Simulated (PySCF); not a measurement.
## Electronic structure of C5H9AlClN in real space

| atom | x (Å) | y (Å) | z (Å) |
| --- | --- | --- | --- |
| C | 3.6514 | -0.2941 | -0.5742 |
| N | 2.8461 | 0.2063 | 0.0710 |
| Al | 1.0611 | 0.5044 | 0.9036 |
| Cl | 1.0749 | -0.8341 | 2.4452 |
| C | 0.1418 | 0.0799 | -0.8666 |
| C | -1.1969 | 0.1178 | -0.2236 |
| C | -1.7649 | 1.2637 | 0.1632 |
| C | -1.8351 | -1.2101 | 0.0453 |
| H | 4.3878 | -0.7479 | -1.1833 |
| H | 1.0744 | 1.9844 | 1.2872 |
| H | 0.2812 | -0.8375 | -1.4402 |
| H | 0.2732 | 0.9315 | -1.5387 |
| H | -2.7270 | 1.2910 | 0.6471 |
| H | -1.3141 | 2.2146 | -0.0706 |
| H | -1.1349 | -1.8504 | 0.5841 |
| H | -2.0834 | -1.7046 | -0.8940 |
| H | -2.7426 | -1.1029 | 0.6344 |

Geometry: GFN2-xTB.

Method: PySCF 2.14.0, PBE0/pcSseg-1, SCF density, gas phase, non-relativistic.

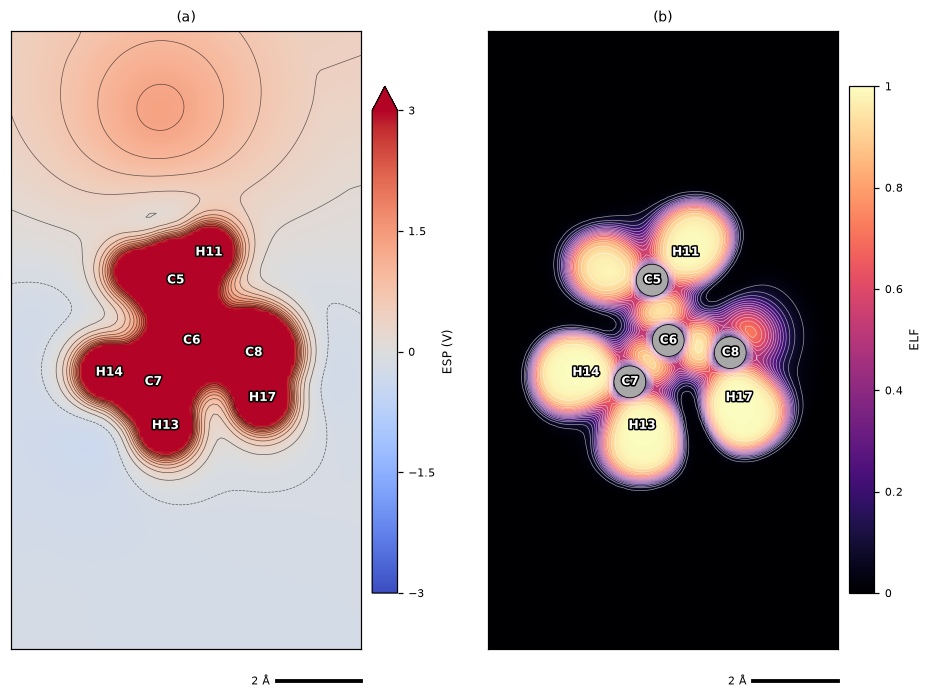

Figure 1. (a) electrostatic potential; (b) electron localisation function on the plane of atoms C6, C7 and H14. Grey discs cover the atomic cores in the ELF map.

Read the bonding off the picture.

Answer. The section cuts through C and H sites.
C–C (1.34 Å): the ELF peaks at about 0.95 between the atoms; a multiple bond.
C–H (1.08 Å): the ELF climbs to about 1 towards the hydrogen, as it does in any bond to H: an ordinary covalent bond to hydrogen.
C–C (1.49 Å): the ELF peaks at about 0.95 between the atoms: a covalent bond.
In this plane, outside the dense part of the molecule, the potential is most negative (−0.4 V) near H14.

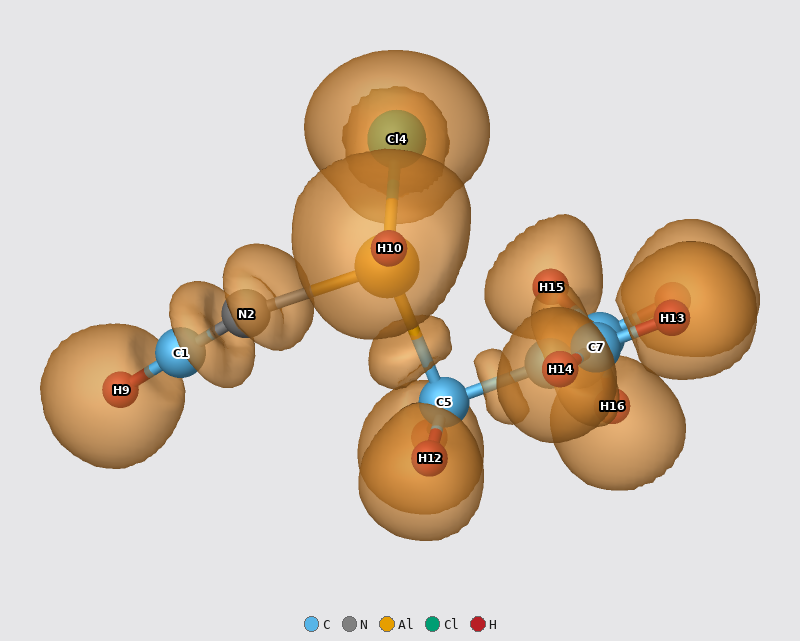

Figure 2. Isosurface of the ELF at 0.8 (orange), seen from one side. Core shells and regions of very low density are left out.

Describe the localisation domains.

Answer. The surface consists of one region between bonded Al–C atoms (shared pairs), three regions between bonded C–C atoms (shared pairs), one region between bonded C–N atoms (shared pairs), nine regions around hydrogen nuclei, one lobe of the valence shell of N pointing towards Al and one region wrapped around Cl (its valence shell).


C–N (1.15 Å): the ELF peaks at about 0.85 between the atoms; a multiple bond.

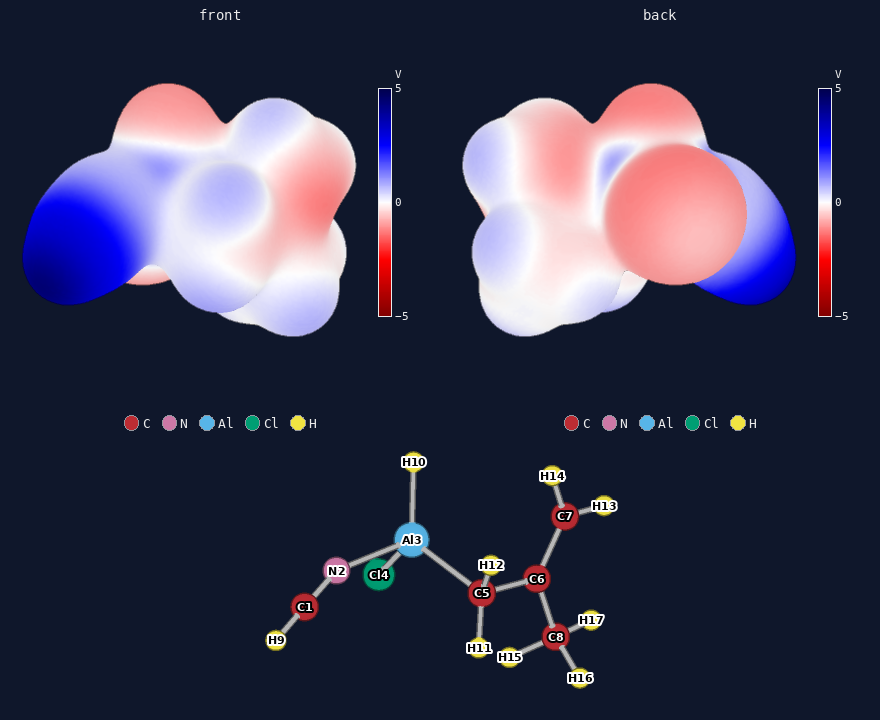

Figure 3. The molecular electrostatic potential painted on the density surface at 0.004 e/bohr³, seen from the front and from behind; red is negative and blue positive. The bare structure is drawn below in the same view.

Which sites attract a positive test charge, and which a negative one?

Answer. A positive charge is drawn to the negative regions and a negative charge to the positive ones. The most negative region (about −1.2 V) lies over Cl4, C6, C7 and H10, the most positive (about +4.3 V) over H9.

How polar is the molecule by this calculation?

Answer. Its dipole moment is 6.97 D.

Timing: the PBE0/pcSseg-1 NMR shielding run behind this (17 atoms in its input) took 44 s of wall time on one thread of Arm Neoverse V2, with a peak memory of 0.87 GiB. The host was shared with other jobs.
